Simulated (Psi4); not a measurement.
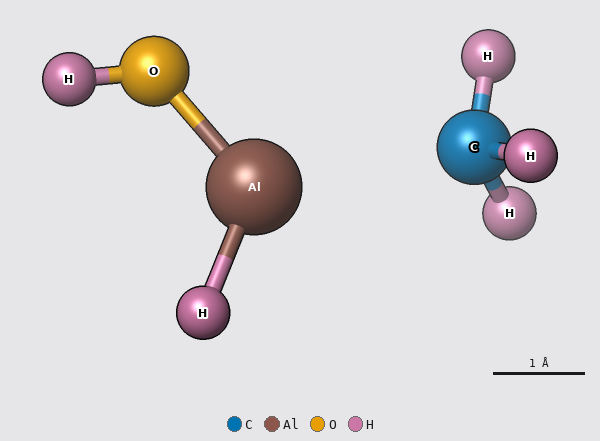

Figure 1. The input geometry (ball-and-stick view, seen at a tilt). Sticks mark near contacts. Bond lengths as drawn: Al–H 1.59 Å, Al–O 1.70 Å, C–H 1.09 Å and H–O 0.96 Å.

# Single-point calculation of CH$_{5}$AlO (part 1 of 2)

The run: single-point calculation of CH$_{5}$AlO. Method and program: BP86/def2-SVP, UKS (Psi4 1.11).

### The input (ch5alo.inp)
```
memory 1.6 GB

molecule geom {
  0 1
  C     -1.185150     1.395090    -0.020204
  Al     0.579700    -0.394200    -0.239900
  O      0.544600    -1.676400     0.876800
  H     -0.732350     2.367390     0.199996
  H     -1.898650     1.168290     0.774996
  H     -1.742950     1.517890    -0.954104
  H      1.716800    -0.394500    -1.350200
  H      1.181200    -2.389100     0.859500
  symmetry c1
}

set reference uks
set guess_mix true

set reference uhf
set stability_analysis follow
set max_attempts 5
energy('scf/def2-SVP')
set reference uks
set stability_analysis none
set guess read
set guess_mix false

energy_value, wavefunction = energy('bp86/def2-SVP', return_wfn=True)
print_variables()
```

Run as:
```bash
psi4 -i ch5alo.inp -o ch5alo.out -n 1
```

### What the program printed
```
Psi4 1.11 release

   => Loading Basis Set <=

    Name: DEF2-SVP
    Role: ORBITAL
    Keyword: BASIS

         ---------------------------------------------------------
                                   SCF
                              UHF Reference
                        1 Threads,   1525 MiB Core
         ---------------------------------------------------------

  ==> Geometry <==

    Molecular point group: c1
    Full point group: C1

    Geometry (in Angstrom), charge = 0, multiplicity = 1:

       Center              X                  Y                   Z               Mass
    ------------   -----------------  -----------------  -----------------  -----------------
         C           -1.329158093808     1.702030052681    -0.134099990732    12.000000000000
         AL           0.435691906192    -0.087259947319    -0.353795990732    26.981538530000
         O            0.400591906192    -1.369459947319     0.762904009268    15.994914619570
         H           -0.876358093808     2.674330052681     0.086100009268     1.007825032230
         H           -2.042658093808     1.475230052681     0.661100009268     1.007825032230
         H           -1.886958093808     1.824830052681    -1.067999990732     1.007825032230
         H            1.572791906192    -0.087559947319    -1.464095990732     1.007825032230
         H            1.037191906192    -2.082159947319     0.745604009268     1.007825032230

  Running in c1 symmetry.

  Rotational constants: A =      0.73169  B =      0.14182  C =      0.12145 [cm^-1]
  Rotational constants: A =  21935.37118  B =   4251.74661  C =   3640.93975 [MHz]
  Nuclear repulsion =   90.690765817119612

  Charge       = 0
  Multiplicity = 1
  Electrons    = 32
  Nalpha       = 16
  Nbeta        = 16

  ==> Algorithm <==

  SCF Algorithm Type is DF.
  DIIS enabled.
  MOM disabled.
  Fractional occupation disabled.
  Guess Type is SAD.
  Energy threshold   = 1.00e-06
  Density threshold  = 1.00e-06
  Integral threshold = 1.00e-12

  ==> Primary Basis <==

  Basis Set: DEF2-SVP
    Blend: DEF2-SVP
    Number of shells: 35
    Number of basis functions: 71
    Number of Cartesian functions: 74
    Spherical Harmonics?: true
    Max angular momentum: 2

   => Loading Basis Set <=

    Name: (DEF2-SVP AUX)
    Role: JKFIT
    Keyword: DF_BASIS_SCF

  ==> Integral Setup <==

  DFHelper Memory: AOs need 0.016 GiB; user supplied 1.118 GiB.
  SCF_SUBTYPE=INCORE selected. In-core MEM_DF algorithm will be used.
  Using in-core AOs.

  ==> MemDFJK: Density-Fitted J/K Matrices <==

    J tasked:                   Yes
    K tasked:                   Yes
    wK tasked:                   No
    Memory [MiB]:              1144
    Algorithm:                 Core
    Schwarz Cutoff:           1E-12
    Mask sparsity (%):       2.6582
    Fitting Condition:        1E-10

   => Auxiliary Basis Set <=

  Basis Set: (DEF2-SVP AUX)
    Blend: DEF2-UNIVERSAL-JKFIT
    Number of shells: 118
    Number of basis functions: 370
    Number of Cartesian functions: 437
    Spherical Harmonics?: true
    Max angular momentum: 4

  Minimum eigenvalue in the overlap matrix is 1.6602770902E-02.
  Reciprocal condition number of the overlap matrix is 3.4334849115E-03.
    Using symmetric orthogonalization.

  ==> Pre-Iterations <==

  SCF Guess: Superposition of Atomic Densities via on-the-fly atomic UHF (no occupation information).

   -------------------------
    Irrep   Nso     Nmo
   -------------------------
     A         71      71
   -------------------------
    Total      71      71
   -------------------------

  ==> Iterations <==

                           Total Energy        Delta E     RMS |[F,P]|

   @DF-UHF iter SAD:  -356.03039989016935   -3.56030e+02   0.00000e+00
  Mixing beta HOMO/LUMO orbitals (16,17)
   @DF-UHF iter   1:  -357.23484745463054   -1.20445e+00   8.06089e-03 DIIS/ADIIS
   @DF-UHF iter   2:  -357.04443176174470    1.90416e-01   7.48387e-03 DIIS/ADIIS
   @DF-UHF iter   3:  -357.28224588558862   -2.37814e-01   5.72082e-03 DIIS/ADIIS
   @DF-UHF iter   4:  -357.37904242935679   -9.67965e-02   9.92103e-04 DIIS/ADIIS
   @DF-UHF iter   5:  -357.39519695700028   -1.61545e-02   5.01583e-04 DIIS/ADIIS
   @DF-UHF iter   6:  -357.39888933343695   -3.69238e-03   2.59314e-04 DIIS/ADIIS
   @DF-UHF iter   7:  -357.39983912260072   -9.49789e-04   1.34970e-04 DIIS/ADIIS
   @DF-UHF iter   8:  -357.40006826579344   -2.29143e-04   3.25811e-05 DIIS
   @DF-UHF iter   9:  -357.40007484919676   -6.58340e-06   8.26377e-06 DIIS
   @DF-UHF iter  10:  -357.40007546319663   -6.14000e-07   3.22392e-06 DIIS
   @DF-UHF iter  11:  -357.40007557659828   -1.13402e-07   1.04697e-06 DIIS
   @DF-UHF iter  12:  -357.40007558979710   -1.31988e-08   3.87856e-07 DIIS
  Energy and wave function converged.

    Wavefunction stable under totally symmetric rotations.
    Lowest totally symmetric eigenvalue: 0.044682
    Lowest UHF->UHF stability eigenvalues:
       A 0.044682

    Stability analysis over.

  ==> Post-Iterations <==

   @Spin Contamination Metric:   3.336590240E-07
   @S^2 Expected:                0.000000000E+00
   @S^2 Observed:                3.336590240E-07
   @S   Expected:                0.000000000E+00
   @S   Observed:                0.000000000E+00

    Orbital Energies [Eh]
    ---------------------

    Alpha Occupied:

       1A    -58.484026     2A    -20.535438     3A    -11.221046
       4A     -4.912716     5A     -3.232648     6A     -3.230218
       7A     -3.228105     8A     -1.286104     9A     -0.880997
      10A     -0.682174    11A     -0.550372    12A     -0.525407
      13A     -0.522710    14A     -0.500836    15A     -0.474695
      16A     -0.353190

    Alpha Virtual:

      17A      0.072832    18A      0.105162    19A      0.147353
      20A      0.212927    21A      0.221055    22A      0.248059
      23A      0.281640    24A      0.285735    25A      0.294691
      26A      0.451427    27A      0.477193    28A      0.535656
      29A      0.568518    30A      0.647152    31A      0.656877
      32A      0.684954    33A      0.703759    34A      0.744542
      35A      0.825870    36A      0.895360    37A      0.906718
      38A      0.951062    39A      0.953201    40A      0.959832
      41A      1.093020    42A      1.099206    43A      1.295493
      44A      1.337475    45A      1.404418    46A      1.446447
      47A      1.455767    48A      1.530888    49A      1.739291
      50A      1.813943    51A      1.835122    52A      1.859896
      53A      1.939289    54A      2.003653    55A      2.007918
      56A      2.022493    57A      2.257531    58A      2.267444
      59A      2.328834    60A      2.574357    61A      2.593820
      62A      2.769876    63A      2.779917    64A      3.032853
      65A      3.067043    66A      3.225279    67A      3.304078
      68A      3.304411    69A      3.352674    70A      3.517187
      71A      4.117581

    Beta Occupied:

       1A    -58.484023     2A    -20.535437     3A    -11.221069
       4A     -4.912710     5A     -3.232645     6A     -3.230216
       7A     -3.228096     8A     -1.286103     9A     -0.881047
      10A     -0.682167    11A     -0.550365    12A     -0.525420
      13A     -0.522723    14A     -0.500838    15A     -0.474677
      16A     -0.353273

    Beta Virtual:

      17A      0.072849    18A      0.105142    19A      0.147354
      20A      0.212938    21A      0.221057    22A      0.248061
      23A      0.281631    24A      0.285726    25A      0.294693
      26A      0.451455    27A      0.477207    28A      0.535675
      29A      0.568536    30A      0.647163    31A      0.656885
      32A      0.684959    33A      0.703762    34A      0.744551
      35A      0.825806    36A      0.895358    37A      0.906716
      38A      0.951047    39A      0.953188    40A      0.959827
      41A      1.093006    42A      1.099215    43A      1.295493
      44A      1.337475    45A      1.404406    46A      1.446425
      47A      1.455769    48A      1.530883    49A      1.739293
      50A      1.813955    51A      1.835125    52A      1.859901
      53A      1.939267    54A      2.003653    55A      2.007918
      56A      2.022493    57A      2.257507    58A      2.267424
      59A      2.328841    60A      2.574333    61A      2.593821
      62A      2.769855    63A      2.779895    64A      3.032843
      65A      3.067043    66A      3.225278    67A      3.304063
      68A      3.304396    69A      3.352674    70A      3.517189
      71A      4.117582

    Final Occupation by Irrep:
              A
    DOCC [    16 ]
    SOCC [     0 ]
    NA   [    16 ]
    NB   [    16 ]

  @DF-UHF Final Energy:  -357.40007558979710

   => Energetics <=

    Nuclear Repulsion Energy =             90.6907658171196118
    One-Electron Energy =                -674.9402228472348497
    Two-Electron Energy =                 226.8493814403180977
    Total Energy =                       -357.4000755897970976

  UHF NO Occupations:
  HONO-2 :   14  A 2.0000000
  HONO-1 :   15  A 2.0000000
  HONO-0 :   16  A 1.9999998
  LUNO+0 :   17  A 0.0000002
  LUNO+1 :   18  A 0.0000000
  LUNO+2 :   19  A 0.0000000
  LUNO+3 :   20  A 0.0000000

Computation Completed

Properties will be evaluated at   0.000000,   0.000000,   0.000000 [a0]

Properties computed using the SCF density matrix

 Multipole Moments:

 ------------------------------------------------------------------------------------
     Multipole            Electronic (a.u.)      Nuclear  (a.u.)        Total (a.u.)
 ------------------------------------------------------------------------------------

 L = 1.  Multiply by 2.5417464519 to convert [e a0] to [Debye]
 Dipole X            :          3.0221683           -2.4608184            0.5613499
 Dipole Y            :         -3.9813813            3.6411086           -0.3402727
 Dipole Z            :          0.3835419           -0.6425214           -0.2589795
 Magnitude           :                                                    0.7056696

 ------------------------------------------------------------------------------------

	total time  =          2 seconds =       0.03 minutes

   => Loading Basis Set <=

    Name: DEF2-SVP
    Role: ORBITAL
    Keyword: BASIS

         ---------------------------------------------------------
                                   SCF
                              UKS Reference
                        1 Threads,   1525 MiB Core
         ---------------------------------------------------------

  ==> Geometry <==

    Molecular point group: c1
    Full point group: C1

    Geometry (in Angstrom), charge = 0, multiplicity = 1:
```

Time and hardware: the Psi4 run behind this (8 atoms in its input) needed 7.8 s of wall time on one thread of Intel Xeon Platinum 8259CL (Skylake/Cascade Lake). The host was shared with other jobs, which can slow a run.
